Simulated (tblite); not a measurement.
Run report: B2H3F3, relaxed scan

System: B2H3F3 (diborane tri F).
Method: GFN2-xTB relaxed scan under a harmonic restraint, gas phase (tblite 0.8.0).

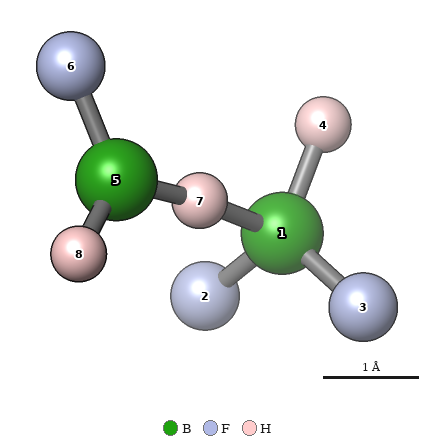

Fig. 1: The input geometry (ball-and-stick view, seen at a tilt; atoms are numbered from 1 in the order of the input). Bond lengths as drawn: B–F 1.29 to 1.34 Å and B–H 1.17 to 1.37 Å.

**Input file**
```
{"job": {"xc": "GFN2-xTB", "basis": "xTB", "coordinate": [["d", [3, 0], 1], ["d", [6, 0], -1]], "kind": "drive"}, "charge": 0, "multiplicity": 1}
B      1.203315     0.025146     0.046687
F      1.371447     1.313511    -0.263027
F      1.541244    -0.826540    -0.924650
H      1.467617    -0.327037     1.251606
B     -1.387274    -0.040790    -0.083398
F     -2.017291     0.014358     1.040975
H     -0.158133    -0.076748     0.011718
H     -1.979704    -0.052197    -1.088959
```

The first line tells a small driver script what to run in tblite; the rest is the geometry in Å.

Launched with:
```bash
OMP_NUM_THREADS=1 python <driver script> task.json out
```

**Log**
```
point  coordinate     E/eV
  0     -0.012     -498.06207
  1      0.129     -497.75658
  2      0.275     -497.37430
  3      0.426     -496.91958
  4      0.585     -496.40200
  5      0.755     -495.84894
  6      0.933     -495.29383
  7      1.116     -494.77164
```

**Results in brief**

| quantity | value |
| --- | --- |
| outcome | converged |
| hardware | 1 CPU thread, shared host |
| peak memory | 0.18 GiB |

The tblite run behind this (8 atoms in its input) took 0.33 s of wall time on one thread of Arm Neoverse V1. The machine was shared with other jobs, which can slow a run.
